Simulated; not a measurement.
```xyz
13

C     1.5381   -0.0987    0.1503
C     0.4582    0.9022   -0.2399
C    -1.8432   -1.4831    0.7483
Ga   -1.4151    0.3040    0.0220
H     2.5499    0.2955   -0.0194
H     1.4742   -0.3745    1.2111
H     1.4560   -1.0313   -0.4231
H     0.5610    1.1963   -1.2968
H     0.5792    1.8451    0.3173
H    -2.5958    1.2789   -0.3580
H    -2.4348   -1.3860    1.6692
H    -2.4659   -2.0432    0.0370
H    -0.9516   -2.0802    0.9721
```

Geometry: PBE0-D3(BJ)/pcseg-1.

Method: isolated molecule in a Gaussian basis; Kohn-Sham density functional theory, functional PBE0.

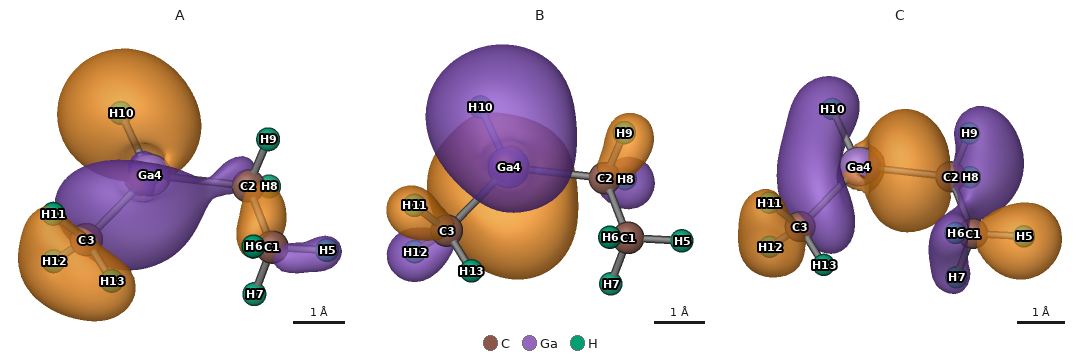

C$_{3}$H$_{9}$Ga (SMILES C[CH2][GaH][CH3]). Three frontier orbitals at ±0.08 Å⁻³ᐟ² (orange and purple are the two phases), in no order.

> Which picture is the HOMO−1, the HOMO and the LUMO?

A is the HOMO−1 (−7.81 eV). Its weight (Hirshfeld) is mainly on Ga4 (about 30 %), H10 (about 30 %) and C3 (about 25 %). C is the HOMO (−7.24 eV). By Hirshfeld shares it lies mainly on C2 (about 35 %), Ga4 (about 25 %), C3 (about 10 %) and C1 (about 5 %). B is the LUMO (−0.96 eV). By Hirshfeld shares it lies mainly on Ga4 (about 70 %).

> What is the HOMO–LUMO gap?

6.28 eV between the orbital energies.

The run behind this (13 atoms in its input) needed 12 s of wall time on 2 threads of Arm Neoverse V1. Command: `dft run input.yaml --threads 2 --pin off --max-ram 4350MiB --events-out events.jsonl --progress --plain --runs-dir runs`. The host was shared with other jobs. The program was a development build.
